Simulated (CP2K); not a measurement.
# C3H4F2 (SMILES CC(F)=CF): levels of theory compared

Aim: a comparison of 4 runs (B3LYP/6-31G*, AM1, PM3, PM6) of C3H4F2. 

The calculation is run with CP2K 2026.2.

4 further runs of the same task are left out: 2 that didn't finish, 2 set aside as unsound or not needed.

## 1. The structure to begin with

C3H4F2: 9 atoms, total charge 0, spin state singlet. As SMILES, `CC(F)=CF`. The C1–C2 distance was set to 2.660 Å, away from the relaxed value. At this shape a bond of the SMILES string is far longer than usual.

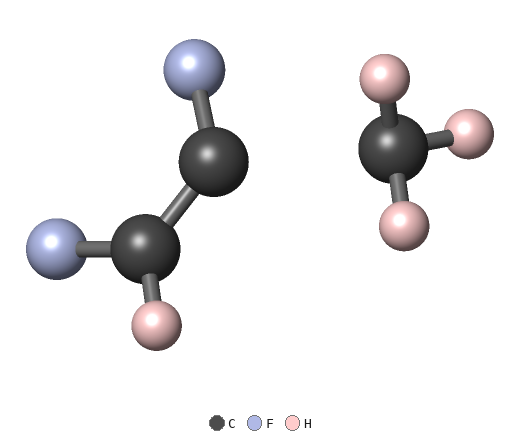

The structure, seen from a chosen angle (carbon dark grey, fluorine light blue, hydrogen pink).

## 2. The energy at B3LYP/6-31G(d) (spherical functions) (run 1)

molecule.xyz

```xyz
9

C      1.283740    -1.210874     1.501808
C      0.118800     0.302000    -0.350000
F      0.973700     0.962100    -1.142100
C     -1.184900     0.440400    -0.533100
F     -1.690600     1.221500    -1.488200
H      1.923440    -1.963974     1.033708
H      1.910340    -0.599474     2.156808
H      0.534440    -1.718174     2.109408
H     -1.924000    -0.065400     0.072700
```

mol.inp

```
&GLOBAL
  PROJECT mol
  RUN_TYPE ENERGY
  PRINT_LEVEL MEDIUM
&END
&FORCE_EVAL
  METHOD QUICKSTEP
  &DFT
    BASIS_SET_FILE_NAME ./6_31gs.basis
    POTENTIAL_FILE_NAME POTENTIAL
    &QS
      METHOD GAPW
      EPS_DEFAULT 1.0E-10
    &END
    ! plane-wave cutoff in Ry
    &MGRID
      CUTOFF 280
      REL_CUTOFF 50
      NGRIDS 4
    &END
    ! cluster boundary conditions
    &POISSON
      PERIODIC NONE
      POISSON_SOLVER MULTIPOLE
    &END
    &SCF
      SCF_GUESS ATOMIC
      EPS_SCF 1.0E-07
      MAX_SCF 80
      ADDED_MOS 3
      &DIAGONALIZATION
        ALGORITHM STANDARD
      &END
      &MIXING
        METHOD DIRECT_P_MIXING
        ALPHA 0.4
      &END
    &END
    &XC
      &XC_FUNCTIONAL
        &HYB_GGA_XC_B3LYP
        &END
      &END
      ! exact exchange
      &HF
        FRACTION 0.2
        &SCREENING
          EPS_SCHWARZ 1.0E-10
        &END
        &MEMORY
          MAX_MEMORY 1050
        &END
      &END
    &END
    &PRINT
      &MOMENTS
        PERIODIC F
        REFERENCE COM
        MAX_MOMENT 1
      &END
      &MO ON
        ENERGIES T
        OCCUPATION_NUMBERS T
        NDIGITS 6
        &EACH
          QS_SCF 0
        &END
        ADD_LAST NUMERIC
      &END
      &LOWDIN ON
      &END
      &HIRSHFELD OFF
      &END
      &MO_MOLDEN ON
        NDIGITS 8
      &END
    &END
  &END
  ! atoms, cell and kinds
  &SUBSYS
    ! vacuum box
    &CELL
      ABC 10.8 10.2 10.6
      PERIODIC NONE
    &END
    &TOPOLOGY
      COORD_FILE_NAME molecule.xyz
      COORD_FILE_FORMAT XYZ
      &CENTER_COORDINATES
      &END
    &END
    &KIND C
      BASIS_SET 6-31Gs
      POTENTIAL ALL
      LEBEDEV_GRID 194
      RADIAL_GRID 100
    &END
    &KIND F
      BASIS_SET 6-31Gs
      POTENTIAL ALL
      LEBEDEV_GRID 194
      RADIAL_GRID 100
    &END
    &KIND H
      BASIS_SET 6-31Gs
      POTENTIAL ALL
      LEBEDEV_GRID 194
      RADIAL_GRID 100
    &END
  &END
&END
```

On the command line:

```console
OMP_NUM_THREADS=1 cp2k.psmp mol.inp > mol.out
```

The log of the run:

```text
CP2K| version string:                                       CP2K version 2026.2
[...]
 GLOBAL| Method name                                                        CP2K
[...]
 GLOBAL| Run type                                                         ENERGY
[...]
 DFT| Spin restricted Kohn-Sham (RKS) calculation                            RKS
 DFT| Multiplicity                                                             1
[...]
 DFT| Charge                                                                   0
[...]
 FUNCTIONAL| HYB_GGA_XC_B3LYP:
[...]
 QS| Method:                                                                GAPW
[...]
 QS| Density cutoff [a.u.]:                                                140.0
[...]
 QS| Relative density cutoff [a.u.]:                                        25.0
[...]
                             - Atoms:                                          9
[...]
                             - Spherical basis functions:                     78
[...]
 Number of electrons:                                                         40
[...]
     1 P_Mix/Diag. 0.40E+00    2.5     0.49093101      -316.7639655572 -3.17E+02
[...]
    18 DIIS/Diag.  0.20E-06    1.2     0.00000007      -316.1978387482 -3.98E-13
  *** SCF run converged in    18 steps ***
[...]
  Overlap energy of the core charge distribution:               0.00000932459514
  Self energy of the core charge distribution:               -302.10691506222759
  Core Hamiltonian energy:                                    -29.58813378298536
  Hartree energy:                                              77.60676229750985
  Exchange-correlation energy:                                -11.44820200962295
  Hartree-Fock Exchange energy:                                -7.37003069178651
[...]
  Dipole moment [Debye]
    X=  0.3758678E+00 Y= -0.1845996E+01 Z=  0.2246047E+01  Total=      2.9315021
 ENERGY| Total FORCE_EVAL ( QS ) energy [hartree]           -316.197838748221329
[...]
```

Wall time 23 s (1 thread of Arm Neoverse V2, shared host); peak memory 0.67 GiB.

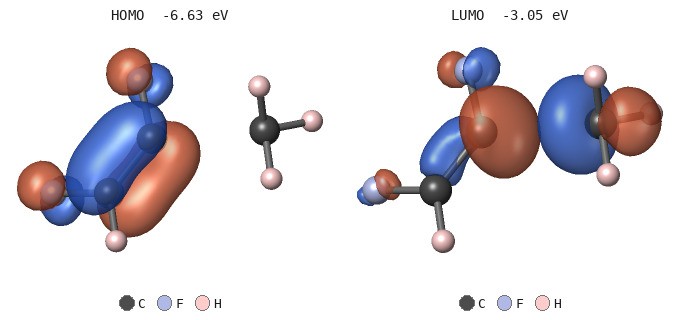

Frontier orbitals of this run, surfaces at ±0.2 Å^-3/2.

## 3. A single-point energy at AM1 (run 2)

run.inp

```
&GLOBAL
  PROJECT_NAME run
  RUN_TYPE ENERGY
  PRINT_LEVEL MEDIUM
&END GLOBAL

&FORCE_EVAL
  METHOD Quickstep
  &DFT
    &QS
      METHOD AM1
      EPS_DEFAULT 1.0E-10
      &SE
        &COULOMB
          CUTOFF [angstrom] 50
          RC_RANGE [angstrom] 0
        &END COULOMB
        &EXCHANGE
          CUTOFF [angstrom] 50
          RC_RANGE [angstrom] 0
        &END EXCHANGE
      &END SE
    &END QS
    &POISSON
      PERIODIC NONE
      POISSON_SOLVER ANALYTIC
    &END POISSON
    &SCF
      SCF_GUESS ATOMIC
      EPS_SCF 1.0E-06
      MAX_SCF 80
      &DIAGONALIZATION
        ALGORITHM STANDARD
      &END DIAGONALIZATION
      &MIXING
        METHOD DIRECT_P_MIXING
        ALPHA 0.4
      &END MIXING
    &END SCF
    &PRINT
      &MOMENTS
        PERIODIC F
        REFERENCE COM
        MAX_MOMENT 1
      &END MOMENTS
      &MO ON
        ENERGIES T
        OCCUPATION_NUMBERS T
        NDIGITS 6
        &EACH
          QS_SCF 0
        &END EACH
        ADD_LAST NUMERIC
      &END MO
      &HIRSHFELD OFF
      &END HIRSHFELD
    &END PRINT
  &END DFT
  &SUBSYS
    ! box in angstrom
    &CELL
      ABC 13.8 13.2 13.6
      PERIODIC NONE
    &END CELL
    &COORD
      C      8.184020     5.760363     7.967504
      C      7.019080     7.273237     6.115696
      F      7.873980     7.933337     5.323596
      C      5.715380     7.411637     5.932596
      F      5.209680     8.192737     4.977496
      H      8.823720     5.007263     7.499404
      H      8.810620     6.371763     8.622504
      H      7.434720     5.253063     8.575104
      H      4.976280     6.905837     6.538396
    &END COORD
  &END SUBSYS
&END FORCE_EVAL
```

On the command line:

```console
OMP_NUM_THREADS=1 cp2k.psmp -i run.inp > run.out 2>&1
```

The log of the run:

```text
CP2K| version string:                                       CP2K version 2026.2
[...]
 GLOBAL| Method name                                                        CP2K
[...]
 GLOBAL| Run type                                                         ENERGY
[...]
                             - Atoms:                                          9
[...]
                             - Spherical basis functions:                     24
[...]
 Number of electrons:                                                         30
[...]
     1 P_Mix/Diag. 0.40E+00    0.0     0.69305670       -45.0854241250 -4.51E+01
[...]
    16 DIIS/Diag.  0.14E-06    0.0     0.00000024       -51.5807345337 -8.74E-12
  *** SCF run converged in    16 steps ***
  Core-core repulsion energy [eV]:                           2069.13954171658224
  Core Hamiltonian energy [eV]:                             -2289.84029642681662
  Two-electron integral energy [eV]:                        -2365.76482457993234
  Electronic energy [eV]:                                   -3472.72270871678302
  Total energy [eV]:                                        -1403.58316700020055
  Atomic reference energy [eV]:                              1405.52145080766718
  Heat of formation [kcal/mol]:                                44.69788999528227
[...]
 SE_DIPOLE| Moment [Debye]         -1.19391034       2.72109905      -3.31999955
 SE_DIPOLE| Derivative [a.u.]       0.00000000       0.00000000       0.00000000
 ENERGY| Total FORCE_EVAL ( QS ) energy [hartree]            -51.580734533720602
[...]
```

It took 0.22 s on 1 thread of Arm Neoverse V2, shared host.

## 4. The energy at PM3 (run 3)

job.inp

```
&FORCE_EVAL
  METHOD QS
  &DFT
    ! Quickstep
    &QS
      METHOD PM3
      EPS_DEFAULT 1.0E-10
      &SE
        &COULOMB
          CUTOFF [angstrom] 50
          RC_RANGE [angstrom] 0
        &END
        &EXCHANGE
          CUTOFF [angstrom] 50
          RC_RANGE [angstrom] 0
        &END
      &END
    &END
    ! cluster boundary conditions
    &POISSON
      PERIODIC NONE
      POISSON_SOLVER ANALYTIC
    &END
    &SCF
      SCF_GUESS ATOMIC
      EPS_SCF 1.0E-07
      MAX_SCF 80
      ADDED_MOS 4
      &DIAGONALIZATION
        ALGORITHM STANDARD
      &END
      &MIXING
        METHOD DIRECT_P_MIXING
        ALPHA 0.4
      &END
    &END
    ! extra output
    &PRINT
      &MOMENTS
        PERIODIC F
        REFERENCE COM
        MAX_MOMENT 1
      &END
      &MO ON
        ENERGIES T
        OCCUPATION_NUMBERS T
        NDIGITS 6
        &EACH
          QS_SCF 0
        &END
        ADD_LAST NUMERIC
      &END
      &HIRSHFELD OFF
      &END
    &END
  &END
  &SUBSYS
    ! vacuum box
    &CELL
      ABC 11.8 11.2 11.6
      PERIODIC NONE
    &END
    &COORD
      C      7.184020     4.760363     6.967504
      C      6.019080     6.273237     5.115696
      F      6.873980     6.933337     4.323596
      C      4.715380     6.411637     4.932596
      F      4.209680     7.192737     3.977496
      H      7.823720     4.007263     6.499404
      H      7.810620     5.371763     7.622504
      H      6.434720     4.253063     7.575104
      H      3.976280     5.905837     5.538396
    &END
  &END
&END

&GLOBAL
  PROJECT_NAME job
  RUN_TYPE ENERGY
  PRINT_LEVEL MEDIUM
&END
```

On the command line:

```console
OMP_NUM_THREADS=1 cp2k.psmp -i job.inp -o job.out
```

The log of the run:

```text
CP2K| version string:                                       CP2K version 2026.2
[...]
 GLOBAL| Method name                                                        CP2K
[...]
 GLOBAL| Run type                                                         ENERGY
[...]
                             - Atoms:                                          9
[...]
                             - Spherical basis functions:                     24
[...]
 Number of electrons:                                                         30
[...]
     1 P_Mix/Diag. 0.40E+00    0.0     0.70215671       -41.6788124460 -4.17E+01
[...]
    16 DIIS/Diag.  0.74E-07    0.0     0.00000008       -47.4790713765 -5.54E-13
  *** SCF run converged in    16 steps ***
  Core-core repulsion energy [eV]:                           1966.89587824641785
  Core Hamiltonian energy [eV]:                             -2142.63521386031380
  Two-electron integral energy [eV]:                        -2232.46380152919255
  Electronic energy [eV]:                                   -3258.86711462490985
  Total energy [eV]:                                        -1291.97123637849199
  Atomic reference energy [eV]:                              1293.92456780766656
  Heat of formation [kcal/mol]:                                45.04489642292975
[...]
 SE_DIPOLE| Moment [Debye]         -1.18591811       2.93101695      -3.57502229
 SE_DIPOLE| Derivative [a.u.]       0.00000000       0.00000000       0.00000000
 ENERGY| Total FORCE_EVAL ( QS ) energy [hartree]            -47.479071376489557
[...]
```

Run time: 0.22 s. Hardware: 1 thread of Arm Neoverse V2, shared host.

## 5. The energy at PM6 (run 4)

job.inp

```
&GLOBAL
   PROJECT_NAME job
   RUN_TYPE ENERGY
   PRINT_LEVEL MEDIUM
&END GLOBAL

&FORCE_EVAL
   METHOD QUICKSTEP
   &DFT
      &QS
         METHOD PM6
         EPS_DEFAULT 1.0E-10
         &SE
            &COULOMB
               CUTOFF [angstrom] 50
               RC_RANGE [angstrom] 0
            &END COULOMB
            &EXCHANGE
               CUTOFF [angstrom] 50
               RC_RANGE [angstrom] 0
            &END EXCHANGE
         &END SE
      &END QS
      &POISSON
         PERIODIC NONE
         POISSON_SOLVER ANALYTIC
      &END POISSON
      &SCF
         SCF_GUESS ATOMIC
         EPS_SCF 1.0E-07
         MAX_SCF 100
         ADDED_MOS 4
         &DIAGONALIZATION
            ALGORITHM STANDARD
         &END DIAGONALIZATION
         &MIXING
            METHOD DIRECT_P_MIXING
            ALPHA 0.4
         &END MIXING
      &END SCF
      &PRINT
         &MOMENTS
            PERIODIC F
            REFERENCE COM
            MAX_MOMENT 1
         &END MOMENTS
         &MO ON
            ENERGIES T
            OCCUPATION_NUMBERS T
            NDIGITS 6
            &EACH
               QS_SCF 0
            &END EACH
            ADD_LAST NUMERIC
         &END MO
         &HIRSHFELD OFF
         &END HIRSHFELD
      &END PRINT
   &END DFT
   &SUBSYS
      &CELL
         ABC 15.8 15.2 15.6
         PERIODIC NONE
      &END CELL
      &COORD
         C      9.184020     6.760363     8.967504
         C      8.019080     8.273237     7.115696
         F      8.873980     8.933337     6.323596
         C      6.715380     8.411637     6.932596
         F      6.209680     9.192737     5.977496
         H      9.823720     6.007263     8.499404
         H      9.810620     7.371763     9.622504
         H      8.434720     6.253063     9.575104
         H      5.976280     7.905837     7.538396
      &END COORD
   &END SUBSYS
&END FORCE_EVAL
```

On the command line:

```console
OMP_NUM_THREADS=1 cp2k.psmp -i job.inp -o job.out
```

The log of the run:

```text
CP2K| version string:                                       CP2K version 2026.2
[...]
 GLOBAL| Method name                                                        CP2K
[...]
 GLOBAL| Run type                                                         ENERGY
[...]
                             - Atoms:                                          9
[...]
                             - Spherical basis functions:                     24
[...]
 Number of electrons:                                                         30
[...]
     1 P_Mix/Diag. 0.40E+00    0.0     0.72909537       -43.9968561482 -4.40E+01
[...]
    22 DIIS/Diag.  0.55E-07    0.0     0.00000008       -49.9002395004  4.97E-14
  *** SCF run converged in    22 steps ***
  Core-core repulsion energy [eV]:                           2047.89940981847190
  Core Hamiltonian energy [eV]:                             -2238.44504838522562
  Two-electron integral energy [eV]:                        -2334.61786602351185
  Electronic energy [eV]:                                   -3405.75398139698154
  Total energy [eV]:                                        -1357.85457157850942
  Atomic reference energy [eV]:                              1359.81493480766676
  Heat of formation [kcal/mol]:                                45.20705359562472
[...]
 SE_DIPOLE| Moment [Debye]         -1.22957380       2.76309626      -3.37131560
 SE_DIPOLE| Derivative [a.u.]       0.00000000       0.00000000       0.00000000
 ENERGY| Total FORCE_EVAL ( QS ) energy [hartree]            -49.900239500364428
[...]
```

It took 0.22 s on 1 thread of Arm Neoverse V2, shared host.

## 6. All runs side by side

```csv
run,level,scheme,SCF convergence threshold,energy (Eh),dipole moment (D),HOMO energy (eV),LUMO energy (eV),wall time
1,B3LYP/6-31G* (spherical functions),GAPW,1e-07,-316.197839,2.93,-6.63,-3.05,23 s
2,AM1,–,1e-06,-51.580735,4.46,-9.40,–,0.22 s
3,PM3,–,1e-07,-47.479071,4.77,-9.87,-2.49,0.22 s
4,PM6,–,1e-07,-49.900240,4.53,-9.62,-2.30,0.22 s
```

## 7. Results

| quantity | value |
| --- | --- |
| run 4: total energy | -49.90024 Eh |
| run 4: dipole moment | 4.53 D |
| run 4: HOMO energy | -9.62 eV |
| run 4: LUMO energy | -2.30 eV |
| run 4: HOMO–LUMO gap | 7.32 eV |
| run 4: heat of formation | 45.2 kcal/mol |

**Reading.** The dipole moment (its size) runs from 2.93 D (B3LYP/6-31G*) to 4.77 D (PM3). The two ends differ in method and basis and Hamiltonian. Over runs 1, 3, 4 the HOMO–LUMO gap runs from 3.58 eV (B3LYP/6-31G*) to 7.39 eV (PM3). In runs 1, 2, 3, 4 a closed-shell determinant meets a far-stretched bond, which it describes badly. Force-field and semi-empirical energies have zeros of their own, so their totals don't compare. All runs together took 24 s, the longest 23 s.
